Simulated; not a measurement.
**Single-point calculation, with input and output: NdAl$_{2}$S**

- system: NdAl$_{2}$S (Fd-3m, 8 atoms in the cell)
- method: DFT, PBE, plane waves, PAW

The structure was made by a generator, so it may or may not be a known phase.

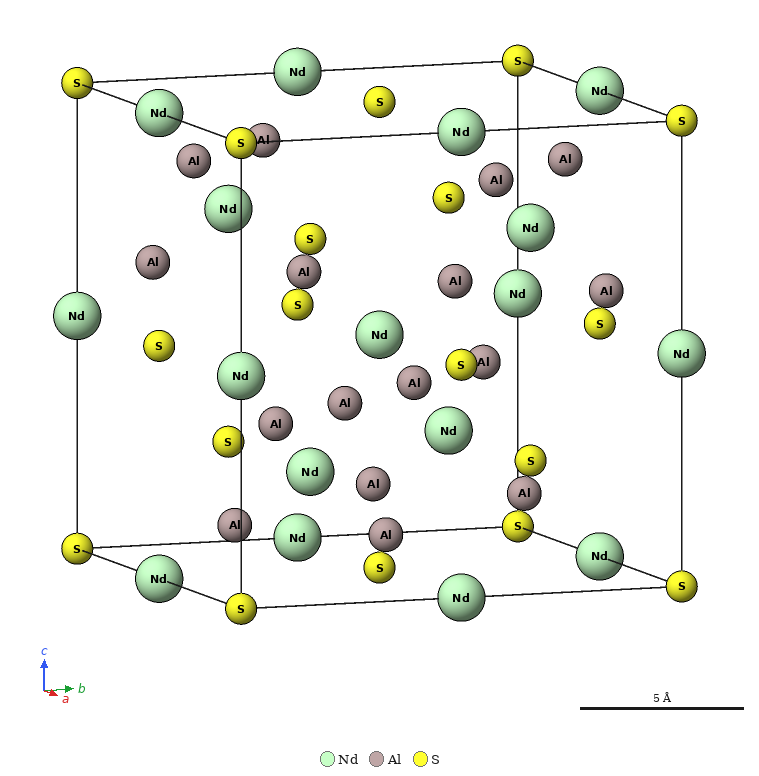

Fig. 1: The structure as given in the input (ball-and-stick view of the cell 4 times as large as that of the calculation, set on its symmetry axes, seen at an oblique angle). An atom can appear more than once, as a periodic image.

## What the run reported

- outcome: refused by the program
- space group (tolerance 0.01 Å): Fd-3m (227)
- hardware: 1 thread of Intel Xeon @ 2.70GHz, 189 GiB of memory available, shared host

A setting was made wrong on purpose: an unknown element (`crystal.atoms[0].symbol`). The program refused the input: “YAML parse error: error: line 7 column 17: `nd` is not an element symbol (H … Og, case-exact) --> <input>:7:17 | 5 | - [7.2284726334, 7.2284726334, 0.0] 6 | atoms: 7 | - { symbol: nd, position: [0.5, 0.5, 0.5] } | ^ `nd` is not an element symbol (H … Og, case-exact) 8 | - { symbol: Nd, position: [0.75, 0.75, 0.75] } 9 …”

## Input
```yaml
crystal:
  lattice:
    - [0.0, 7.2284726334, 7.2284726334]
    - [7.2284726334, 0.0, 7.2284726334]
    - [7.2284726334, 7.2284726334, 0.0]
  atoms:
    - { symbol: nd, position: [0.5, 0.5, 0.5] }
    - { symbol: Nd, position: [0.75, 0.75, 0.75] }
    - { symbol: Al, position: [0.625, 0.625, 0.625] }
    - { symbol: Al, position: [0.625, 0.625, 0.125] }
    - { symbol: Al, position: [0.625, 0.125, 0.625] }
    - { symbol: Al, position: [0.125, 0.625, 0.625] }
    - { symbol: S, position: [0.25, 0.25, 0.25] }
    - { symbol: S, position: [0.0, 0.0, 0.0] }
basis:
  ecutwfc: 660
kpoints:
  mp_grid: { grid: [6, 6, 6] }
hamiltonian:
  xc: pbe
  pseudopotentials:
    kind: paw
    paw: { Nd: "pseudopotentials/pbe/nc/lanthanide_3plus/Nd.nc.paw" }
scf:
  occupations: { method: gaussian, width: 0.1 }
  max_iter: 75
output:
  forces: true
  eigenvalues: true
  stress: true
```

Run as:
```bash
dft run input.yaml --threads 1 --pin off --max-ram 2560MiB --backend cpu --events-out ev --progress --plain --runs-dir out
```

## Output
```
Error: YAML parse error: error: line 7 column 17: `nd` is not an element symbol (H … Og, case-exact)
 --> <input>:7:17
  |
5 |     - [7.2284726334, 7.2284726334, 0.0]
6 |   atoms:
7 |     - { symbol: nd, position: [0.5, 0.5, 0.5] }
  |                 ^ `nd` is not an element symbol (H … Og, case-exact)
8 |     - { symbol: Nd, position: [0.75, 0.75, 0.75] }
9 |     - { symbol: Al, position: [0.625, 0.625, 0.625] }
  |
```

Run time: the run behind this (8 atoms in its input) lasted 0.03 s of wall time on one thread of Intel Xeon at 2.7 GHz. The machine was shared, so the time is rough. The program was a development build.
